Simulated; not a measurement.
## Geometry relaxation, with input and output: CH₈ClNSi (part 3 of 4)

The same run, continued: CH₈ClNSi; RKS PBE0-D4/def2-TZVP. The geometry is a transition state displaced along its imaginary mode. The reaction was set up to form Si1–N7 and C2–H6 and to break Si1–C2 and H6–N7 (atoms counted from 1 in the order of the input); sticks are drawn by distance alone.

Geometry of the input (Å):
```
Si -0.8477  0.4071  -0.4029
C  0.5947  -1.1502  0.6409
H  -0.9410  0.2103  -1.8606
H  -1.6134  1.2128  0.5654
Cl -2.2763  -1.2617  -0.1096
H  0.7152  -0.2248  0.2928
N  0.6339  1.4133  -0.4085
H  -0.0637  -1.2674  1.5086
H  1.6354  -1.2041  0.9524
H  0.3835  -1.9290  -0.1008
H  1.0962  1.5878  -1.2803
H  0.6830  2.2059  0.2027
```

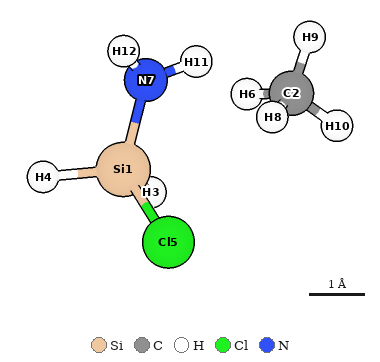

**Figure 1.** The geometry at step 39 of the log (ball-and-stick view, seen at a tilt; atoms are numbered from 1 in the order of the input).

## Trajectory as extended XYZ, continued
```
12
Properties=species:S:1:pos:R:3:forces:R:3 step=26 energy=-23051.28704
Si   -1.5219    1.2784   -0.9560   -0.0022  -0.0024   0.0005
C     1.2806   -1.8044    1.0975    0.0105   0.0190   0.0055
H    -1.7376    1.2753   -2.4181   -0.0009   0.0001  -0.0027
H    -2.3710    2.2533   -0.2397   -0.0014   0.0007   0.0008
Cl   -2.1259   -0.5885   -0.2941   -0.0002   0.0002   0.0004
H     1.1608   -0.7936    0.7068    0.0019  -0.0284   0.0109
N     0.1068    1.6662   -0.6564    0.0156  -0.0023   0.0040
H     0.5985   -1.9455    1.9358    0.0119   0.0024  -0.0118
H     2.3083   -1.9555    1.4300   -0.0261   0.0038  -0.0070
H     1.0389   -2.5211    0.3133    0.0011   0.0029   0.0023
H     0.8445    1.2377   -1.1923   -0.0056   0.0020  -0.0010
H     0.4180    1.8977    0.2733   -0.0047   0.0018  -0.0018
12
Properties=species:S:1:pos:R:3:forces:R:3 step=27 energy=-23051.28706
Si   -1.5210    1.2779   -0.9557   -0.0026  -0.0004  -0.0004
C     1.2795   -1.8046    1.0973    0.0095   0.0161   0.0044
H    -1.7372    1.2741   -2.4178    0.0001   0.0000  -0.0012
H    -2.3707    2.2526   -0.2396   -0.0003   0.0003   0.0005
Cl   -2.1244   -0.5890   -0.2930    0.0007   0.0005   0.0004
H     1.1563   -0.7943    0.7066    0.0017  -0.0240   0.0091
N     0.1076    1.6669   -0.6565    0.0086  -0.0026   0.0027
H     0.5990   -1.9475    1.9365    0.0094   0.0019  -0.0095
H     2.3079   -1.9527    1.4284   -0.0223   0.0030  -0.0065
H     1.0388   -2.5222    0.3135    0.0014   0.0027   0.0023
H     0.8455    1.2391   -1.1926   -0.0032   0.0012  -0.0008
H     0.4186    1.8997    0.2729   -0.0029   0.0013  -0.0011
12
Properties=species:S:1:pos:R:3:forces:R:3 step=28 energy=-23051.28710
Si   -1.5194    1.2788   -0.9559    0.0095  -0.0011  -0.0004
C     1.2770   -1.8062    1.0969    0.0058   0.0072   0.0019
H    -1.7341    1.2716   -2.4184   -0.0016   0.0013   0.0025
H    -2.3689    2.2554   -0.2419   -0.0009  -0.0024  -0.0016
Cl   -2.1220   -0.5872   -0.2899   -0.0037   0.0018   0.0001
H     1.1328   -0.7989    0.7069    0.0013  -0.0123   0.0048
N     0.1093    1.6674   -0.6560   -0.0087   0.0018  -0.0018
H     0.6064   -1.9605    1.9418    0.0041   0.0014  -0.0035
H     2.3102   -1.9364    1.4196   -0.0126   0.0014  -0.0045
H     1.0421   -2.5284    0.3157    0.0022   0.0020   0.0014
H     0.8475    1.2396   -1.1914    0.0023  -0.0004   0.0015
H     0.4192    1.9048    0.2725    0.0023  -0.0007  -0.0005
12
Properties=species:S:1:pos:R:3:forces:R:3 step=29 energy=-23051.28714
Si   -1.5190    1.2829   -0.9582    0.0022   0.0022  -0.0011
C     1.2779   -1.8092    1.0977    0.0041   0.0129   0.0075
H    -1.7298    1.2732   -2.4211    0.0009   0.0009   0.0003
H    -2.3670    2.2645   -0.2496    0.0010   0.0000  -0.0004
Cl   -2.1342   -0.5782   -0.2899    0.0013   0.0005   0.0010
H     1.1006   -0.8065    0.7083    0.0040  -0.0246   0.0102
N     0.1103    1.6656   -0.6542   -0.0093  -0.0029  -0.0022
H     0.6228   -1.9811    1.9517    0.0135   0.0056  -0.0113
H     2.3188   -1.9109    1.4066   -0.0243   0.0030  -0.0060
H     1.0525   -2.5389    0.3206    0.0031   0.0029  -0.0004
H     0.8486    1.2338   -1.1863    0.0010   0.0005   0.0028
H     0.4184    1.9049    0.2744    0.0025  -0.0010  -0.0004
12
Properties=species:S:1:pos:R:3:forces:R:3 step=31 energy=-23051.28723
Si   -1.5219    1.2950   -0.9641    0.0017  -0.0099  -0.0091
C     1.2829   -1.8143    1.0998    0.0075   0.0173   0.0040
H    -1.7211    1.2799   -2.4285    0.0002   0.0051  -0.0033
H    -2.3629    2.2913   -0.2678    0.0010  -0.0028   0.0030
Cl   -2.1641   -0.5566   -0.2941   -0.0003   0.0053   0.0053
H     1.0402   -0.8235    0.7141    0.0069  -0.0395   0.0158
N     0.1099    1.6571   -0.6493    0.0111  -0.0022   0.0033
H     0.6608   -2.0209    1.9709    0.0204   0.0113  -0.0140
H     2.3362   -1.8580    1.3811   -0.0407   0.0023  -0.0059
H     1.0782   -2.5577    0.3297    0.0051   0.0086  -0.0004
H     0.8470    1.2122   -1.1726   -0.0099   0.0027   0.0013
H     0.4146    1.8954    0.2809   -0.0030   0.0020  -0.0003
12
Properties=species:S:1:pos:R:3:forces:R:3 step=32 energy=-23051.28734
Si   -1.5207    1.2956   -0.9659   -0.0005  -0.0001   0.0080
C     1.2820   -1.8151    1.0996    0.0007   0.0068   0.0026
H    -1.7183    1.2812   -2.4306   -0.0001  -0.0019  -0.0001
H    -2.3613    2.2925   -0.2698    0.0019   0.0014  -0.0028
Cl   -2.1669   -0.5527   -0.2907    0.0011   0.0012  -0.0036
H     1.0232   -0.8286    0.7150    0.0032  -0.0218   0.0088
N     0.1110    1.6563   -0.6487    0.0066  -0.0033  -0.0019
H     0.6686   -2.0295    1.9747    0.0139   0.0086  -0.0077
H     2.3369   -1.8441    1.3743   -0.0219   0.0009  -0.0019
H     1.0828   -2.5618    0.3313    0.0040   0.0053  -0.0022
H     0.8484    1.2104   -1.1705   -0.0060   0.0023   0.0010
H     0.4143    1.8958    0.2816   -0.0027   0.0006  -0.0003
12
Properties=species:S:1:pos:R:3:forces:R:3 step=33 energy=-23051.28744
Si   -1.5194    1.2972   -0.9660    0.0039   0.0028  -0.0020
C     1.2802   -1.8164    1.0991   -0.0023  -0.0038  -0.0027
H    -1.7148    1.2797   -2.4310    0.0000  -0.0010   0.0015
H    -2.3582    2.2987   -0.2743    0.0003  -0.0026   0.0001
Cl   -2.1703   -0.5488   -0.2893   -0.0005   0.0032  -0.0003
H     0.9958   -0.8368    0.7167   -0.0010  -0.0019   0.0008
N     0.1128    1.6550   -0.6473   -0.0046  -0.0014   0.0004
H     0.6808   -2.0433    1.9801    0.0029   0.0032   0.0038
H     2.3375   -1.8217    1.3638   -0.0021   0.0001   0.0010
H     1.0905   -2.5677    0.3331    0.0031   0.0021  -0.0029
H     0.8499    1.2067   -1.1673   -0.0003  -0.0004   0.0009
H     0.4150    1.8974    0.2825    0.0006  -0.0005  -0.0006
12
Properties=species:S:1:pos:R:3:forces:R:3 step=34 energy=-23051.28663 accepted=F
Si   -1.5169    1.3090   -0.9712    0.0132   0.0038  -0.0112
C     1.2789   -1.8227    1.0985    0.0382   0.1004   0.0279
H    -1.6994    1.2792   -2.4380    0.0011   0.0048   0.0068
H    -2.3475    2.3287   -0.2960    0.0032  -0.0060  -0.0020
Cl   -2.2005   -0.5221   -0.2862   -0.0021   0.0030   0.0045
H     0.8881   -0.8705    0.7255    0.0673  -0.1634   0.0658
N     0.1176    1.6455   -0.6403   -0.0317   0.0018  -0.0013
H     0.7374   -2.1026    2.0052    0.0591   0.0419  -0.0709
H     2.3473   -1.7301    1.3211   -0.1753  -0.0113  -0.0312
H     1.1281   -2.5934    0.3419    0.0132   0.0317   0.0090
H     0.8531    1.1828   -1.1496    0.0057  -0.0024   0.0054
H     0.4139    1.8962    0.2891    0.0080  -0.0044  -0.0028
12
Properties=species:S:1:pos:R:3:forces:R:3 step=35 energy=-23051.28752
Si   -1.5201    1.3016   -0.9683    0.0050  -0.0025  -0.0002
C     1.2821   -1.8178    1.0990   -0.0095  -0.0172  -0.0033
H    -1.7110    1.2800   -2.4338    0.0006   0.0035   0.0011
H    -2.3562    2.3082   -0.2810    0.0015   0.0012  -0.0025
Cl   -2.1831   -0.5391   -0.2892   -0.0010  -0.0018   0.0020
H     0.9753   -0.8446    0.7195   -0.0072   0.0175  -0.0069
N     0.1130    1.6508   -0.6448   -0.0095   0.0012  -0.0018
H     0.6950   -2.0565    1.9850   -0.0031  -0.0009   0.0080
H     2.3408   -1.8021    1.3552    0.0189   0.0010   0.0046
H     1.1016   -2.5726    0.3343    0.0010  -0.0006  -0.0025
H     0.8493    1.1971   -1.1611    0.0011  -0.0005   0.0015
H     0.4131    1.8949    0.2852    0.0023  -0.0010  -0.0002
12
Properties=species:S:1:pos:R:3:forces:R:3 step=36 energy=-23051.28731 accepted=F
Si   -1.5231    1.3182   -0.9777    0.0132  -0.0092   0.0109
C     1.2898   -1.8239    1.0985    0.0269   0.0736   0.0273
H    -1.6939    1.2841   -2.4456    0.0003   0.0012   0.0031
H    -2.3463    2.3510   -0.3134    0.0077  -0.0002  -0.0060
Cl   -2.2375   -0.4993   -0.2857    0.0040   0.0078  -0.0044
H     0.8838   -0.8773    0.7310    0.0508  -0.1258   0.0481
N     0.1133    1.6324   -0.6338   -0.0195  -0.0031  -0.0168
H     0.7565   -2.1145    2.0061    0.0476   0.0324  -0.0635
H     2.3560   -1.7159    1.3178   -0.1310  -0.0066  -0.0215
H     1.1498   -2.5939    0.3393    0.0042   0.0259   0.0093
H     0.8469    1.1556   -1.1336   -0.0117   0.0084   0.0144
H     0.4046    1.8836    0.2970    0.0076  -0.0044  -0.0009
12
Properties=species:S:1:pos:R:3:forces:R:3 step=38 energy=-23051.28778
Si   -1.5215    1.3098   -0.9726    0.0033   0.0002  -0.0015
C     1.2861   -1.8205    1.0977   -0.0171  -0.0144   0.0064
H    -1.7008    1.2801   -2.4394    0.0003  -0.0003  -0.0001
H    -2.3499    2.3333   -0.3011   -0.0002  -0.0015   0.0005
Cl   -2.2129   -0.5172   -0.2844   -0.0002   0.0023   0.0006
H     0.9251   -0.8629    0.7246   -0.0029  -0.0014   0.0004
N     0.1130    1.6407   -0.6382   -0.0049   0.0004  -0.0016
H     0.7273   -2.0880    1.9947    0.0116   0.0054  -0.0157
H     2.3476   -1.7532    1.3351    0.0062   0.0018   0.0022
H     1.1296   -2.5837    0.3354    0.0014   0.0082   0.0066
H     0.8479    1.1733   -1.1442   -0.0001   0.0000   0.0018
H     0.4084    1.8884    0.2924    0.0025  -0.0007   0.0004
12
Properties=species:S:1:pos:R:3:forces:R:3 step=39 energy=-23051.28718 accepted=F
Si   -1.5207    1.3182   -0.9777   -0.0001   0.0041   0.0095
C     1.2863   -1.8249    1.0970    0.1722   0.1833  -0.0499
H    -1.6889    1.2794   -2.4457    0.0000  -0.0042   0.0028
H    -2.3427    2.3561   -0.3200    0.0036  -0.0011  -0.0045
Cl   -2.2398   -0.4939   -0.2774    0.0029   0.0043  -0.0062
H     0.8568   -0.8880    0.7330    0.0511  -0.1070   0.0405
N     0.1150    1.6324   -0.6325   -0.0005  -0.0048  -0.0064
H     0.7685   -2.1264    2.0030   -0.0451  -0.0185   0.1070
H     2.3527   -1.6927    1.3094   -0.1769  -0.0149  -0.0318
H     1.1586   -2.5955    0.3405   -0.0015  -0.0434  -0.0657
H     0.8486    1.1517   -1.1283   -0.0069   0.0036   0.0052
H     0.4056    1.8836    0.2986    0.0013  -0.0013  -0.0005
12
Properties=species:S:1:pos:R:3:forces:R:3 step=40 energy=-23051.28796
Si   -1.5205    1.3131   -0.9746    0.0007   0.0024   0.0004
C     1.2856   -1.8220    1.0974   -0.0120  -0.0054   0.0096
H    -1.6953    1.2788   -2.4419    0.0004  -0.0016   0.0007
H    -2.3464    2.3429   -0.3095    0.0008  -0.0010  -0.0006
Cl   -2.2230   -0.5075   -0.2807    0.0004   0.0021  -0.0011
H     0.8918   -0.8742    0.7310    0.0032  -0.0168   0.0061
N     0.1144    1.6376   -0.6362   -0.0031  -0.0007  -0.0011
H     0.7463   -2.1080    2.0009    0.0168   0.0098  -0.0220
H     2.3481   -1.7242    1.3215   -0.0101   0.0009  -0.0004
H     1.1420   -2.5882    0.3355    0.0020   0.0110   0.0066
H     0.8487    1.1645   -1.1378   -0.0007   0.0001   0.0017
H     0.4080    1.8871    0.2945    0.0017  -0.0007  -0.0001
12
Properties=species:S:1:pos:R:3:forces:R:3 step=41 energy=-23051.28813
Si   -1.5200    1.3176   -0.9765    0.0031  -0.0029  -0.0025
C     1.2855   -1.8239    1.0973    0.0153   0.0281   0.0049
H    -1.6901    1.2775   -2.4443    0.0002   0.0023   0.0013
H    -2.3429    2.3540   -0.3178    0.0021  -0.0018  -0.0015
Cl   -2.2337   -0.4974   -0.2790   -0.0009   0.0028   0.0012
H     0.8582   -0.8872    0.7374    0.0158  -0.0412   0.0151
N     0.1157    1.6342   -0.6340   -0.0022  -0.0003  -0.0007
H     0.7668   -2.1275    2.0068    0.0134   0.0099  -0.0105
H     2.3485   -1.6945    1.3081   -0.0463  -0.0027  -0.0061
H     1.1553   -2.5931    0.3365    0.0019   0.0055  -0.0034
H     0.8490    1.1549   -1.1313   -0.0037   0.0010   0.0028
H     0.4077    1.8852    0.2968    0.0013  -0.0006  -0.0006
12
Properties=species:S:1:pos:R:3:forces:R:3 step=42 energy=-23051.28821
Si   -1.5190    1.3217   -0.9801   -0.0009   0.0086   0.0136
C     1.2854   -1.8263    1.0977    0.0235   0.0597   0.0106
H    -1.6844    1.2811   -2.4484    0.0000  -0.0074   0.0020
H    -2.3383    2.3639   -0.3263    0.0027   0.0021  -0.0042
Cl   -2.2468   -0.4853   -0.2759    0.0021   0.0013  -0.0086
H     0.8186   -0.9045    0.7445    0.0358  -0.0763   0.0285
N     0.1171    1.6301   -0.6320   -0.0005  -0.0047  -0.0060
H     0.7919   -2.1489    2.0153    0.0242   0.0175  -0.0268
H     2.3474   -1.6585    1.2924   -0.0864  -0.0110  -0.0116
H     1.1715   -2.5999    0.3384    0.0034   0.0097  -0.0007
H     0.8496    1.1447   -1.1248   -0.0040   0.0020   0.0036
H     0.4069    1.8819    0.2993   -0.0001  -0.0015  -0.0004
12
Properties=species:S:1:pos:R:3:forces:R:3 step=44 energy=-23051.28895
Si   -1.5171    1.3324   -0.9839    0.0067  -0.0006   0.0012
C     1.2841   -1.8302    1.0991    0.0003   0.0496   0.0160
H    -1.6765    1.2867   -2.4526    0.0001   0.0033   0.0006
H    -2.3275    2.3854   -0.3364    0.0010   0.0023  -0.0033
Cl   -2.2672   -0.4661   -0.2818   -0.0043  -0.0035   0.0018
H     0.7400   -0.9468    0.7589    0.0393  -0.0695   0.0258
N     0.1209    1.6219   -0.6290   -0.0049   0.0016  -0.0010
H     0.8440   -2.1845    2.0328    0.0295   0.0208  -0.0447
H     2.3357   -1.5832    1.2615   -0.0740  -0.0180  -0.0094
H     1.2049   -2.6130    0.3444    0.0063   0.0173   0.0119
H     0.8492    1.1251   -1.1162    0.0001  -0.0023   0.0004
H     0.4093    1.8723    0.3031   -0.0001  -0.0009   0.0007
12
Properties=species:S:1:pos:R:3:forces:R:3 step=45 energy=-23051.28915
Si   -1.5162    1.3394   -0.9867    0.0089   0.0018  -0.0037
C     1.2841   -1.8318    1.1000    0.0018   0.0769   0.0225
H    -1.6703    1.2942   -2.4560    0.0000  -0.0001  -0.0001
H    -2.3187    2.4021   -0.3452    0.0000  -0.0015   0.0011
Cl   -2.2862   -0.4517   -0.2860   -0.0032   0.0031   0.0012
H     0.6861   -0.9784    0.7689    0.0724  -0.1088   0.0416
N     0.1231    1.6133   -0.6258   -0.0054   0.0002  -0.0007
H     0.8830   -2.2072    2.0439    0.0407   0.0385  -0.0673
H     2.3258   -1.5288    1.2395   -0.1218  -0.0354  -0.0124
H     1.2306   -2.6209    0.3490    0.0083   0.0292   0.0150
H     0.8483    1.1076   -1.1086   -0.0015  -0.0024   0.0014
H     0.4102    1.8621    0.3071   -0.0003  -0.0015   0.0012
12
Properties=species:S:1:pos:R:3:forces:R:3 step=46 energy=-23051.28984
Si   -1.5152    1.3419   -0.9882    0.0080   0.0006   0.0018
C     1.2834   -1.8319    1.0999   -0.0008   0.0487   0.0117
H    -1.6673    1.2959   -2.4576    0.0002   0.0016   0.0003
H    -2.3155    2.4067   -0.3474    0.0015   0.0015  -0.0025
Cl   -2.2927   -0.4456   -0.2869   -0.0040  -0.0015   0.0008
H     0.6670   -0.9921    0.7734    0.0424  -0.0625   0.0230
N     0.1244    1.6100   -0.6244   -0.0047   0.0011  -0.0027
H     0.8984   -2.2130    2.0469    0.0241   0.0206  -0.0359
H     2.3186   -1.5086    1.2306   -0.0702  -0.0216  -0.0065
H     1.2398   -2.6223    0.3503    0.0059   0.0153   0.0070
H     0.8485    1.1011   -1.1055   -0.0017  -0.0021   0.0018
H     0.4106    1.8580    0.3090   -0.0006  -0.0018   0.0011
12
Properties=species:S:1:pos:R:3:forces:R:3 step=47 energy=-23051.29074
Si   -1.5155    1.3485   -0.9905    0.0067   0.0012  -0.0056
C     1.2860   -1.8290    1.0979    0.0040   0.0221  -0.0020
H    -1.6587    1.3021   -2.4609    0.0002  -0.0038  -0.0002
H    -2.3038    2.4287   -0.3605    0.0004  -0.0063   0.0044
Cl   -2.3234   -0.4268   -0.2904    0.0005   0.0119  -0.0008
H     0.6261   -1.0215    0.7793    0.0176  -0.0276   0.0102
N     0.1254    1.5934   -0.6169   -0.0012  -0.0017  -0.0025
H     0.9353   -2.2250    2.0510    0.0080   0.0074  -0.0074
H     2.3054   -1.4571    1.2121   -0.0325  -0.0084  -0.0028
H     1.2698   -2.6226    0.3511    0.0027   0.0071   0.0010
H     0.8447    1.0704   -1.0904   -0.0061   0.0002   0.0041
H     0.4087    1.8389    0.3181   -0.0002  -0.0018   0.0016
12
Properties=species:S:1:pos:R:3:forces:R:3 step=48 energy=-23051.28266 accepted=F
Si   -1.5123    1.3704   -1.0012    0.0280  -0.0306   0.0534
C     1.2913   -1.8160    1.0880    0.0258   0.2781   0.0053
H    -1.6259    1.3117   -2.4740    0.0013  -0.0013   0.0113
H    -2.2645    2.4922   -0.3965    0.0271  -0.0177  -0.0188
Cl   -2.4243   -0.3561   -0.2949    0.0310   0.0485  -0.0250
H     0.4860   -1.1173    0.7957    0.3801  -0.3450   0.1384
N     0.1319    1.5369   -0.5905    0.0001  -0.0437  -0.0523
H     1.0543   -2.2624    2.0617    0.0631   0.1609  -0.1890
H     2.2567   -1.2797    1.1495   -0.4577  -0.2409  -0.0086
H     1.3691   -2.6184    0.3481   -0.0155   0.1467   0.0526
H     0.8346    0.9654   -1.0365   -0.0744   0.0461   0.0328
H     0.4030    1.7733    0.3506   -0.0088  -0.0011   0.0000
12
Properties=species:S:1:pos:R:3:forces:R:3 step=49 energy=-23051.28788 accepted=F
Si   -1.5080    1.3529   -0.9985   -0.1967   0.0451   0.1700
C     1.2845   -1.8280    1.0965    0.0108   0.0136   0.0015
H    -1.6557    1.2973   -2.4651    0.0086   0.0121  -0.0496
H    -2.3006    2.4289   -0.3559    0.0363  -0.0461  -0.0729
Cl   -2.3126   -0.4207   -0.2859    0.0018   0.0018  -0.0200
H     0.6185   -1.0257    0.7791    0.0047  -0.0176   0.0065
N     0.1274    1.6008   -0.6183   -0.1410   0.1527   0.1467
H     0.9395   -2.2253    2.0510    0.0029   0.0025  -0.0099
H     2.3009   -1.4485    1.2086   -0.0175  -0.0031  -0.0034
H     1.2732   -2.6217    0.3497   -0.0005   0.0049   0.0048
H     0.8279    1.0595   -1.0846    0.2927  -0.1541  -0.1235
H     0.4050    1.8306    0.3236   -0.0021  -0.0118  -0.0502
12
Properties=species:S:1:pos:R:3:forces:R:3 step=51 energy=-23051.29186
Si   -1.5131    1.3574   -0.9946    0.0019  -0.0066   0.0112
C     1.2873   -1.8213    1.0916    0.0065   0.0137   0.0029
H    -1.6424    1.3005   -2.4657    0.0000   0.0039  -0.0011
H    -2.2851    2.4571   -0.3779    0.0034  -0.0049  -0.0061
Cl   -2.3648   -0.3955   -0.2890   -0.0005   0.0075  -0.0007
H     0.5669   -1.0615    0.7871    0.0169  -0.0295   0.0094
N     0.1288    1.5689   -0.6045   -0.0007  -0.0013  -0.0025
H     0.9856   -2.2399    2.0521    0.0086   0.0122  -0.0156
H     2.2808   -1.3795    1.1849   -0.0327  -0.0098  -0.0014
H     1.3119   -2.6156    0.3454   -0.0012   0.0133   0.0039
H     0.8385    1.0204   -1.0634   -0.0008   0.0017   0.0021
H     0.4055    1.8089    0.3341   -0.0014  -0.0003  -0.0020
12
Properties=species:S:1:pos:R:3:forces:R:3 step=52 energy=-23051.28829 accepted=F
Si   -1.5063    1.3668   -0.9977    0.0015   0.0086   0.0223
C     1.2845   -1.8118    1.0823    0.0053   0.2101   0.0203
H    -1.6171    1.2991   -2.4699   -0.0016  -0.0096   0.0003
H    -2.2540    2.4991   -0.4078    0.0102  -0.0277  -0.0044
Cl   -2.4193   -0.3533   -0.2816    0.0153   0.0367  -0.0135
H     0.4591   -1.1381    0.8046    0.2863  -0.2480   0.0919
N     0.1365    1.5359   -0.5876    0.0097  -0.0323  -0.0137
H     1.0708   -2.2677    2.0551    0.0499   0.1214  -0.1480
H     2.2298   -1.2487    1.1376   -0.3280  -0.1864  -0.0006
H     1.3784   -2.6046    0.3360   -0.0163   0.1025   0.0355
H     0.8328    0.9524   -1.0258   -0.0280   0.0250   0.0177
H     0.4047    1.7710    0.3550   -0.0044  -0.0003  -0.0079
```

Cost: the PBE0-D4/def2-TZVP run behind this (12 atoms in its input) took 2.8 min of wall time on 4 threads of Arm Neoverse V2. Command: `dft run in.yaml --threads 4 --pin off --events-out ev --progress --plain --max-ram 9574MiB`. The host was shared, so the time is rough. The program was a development build.
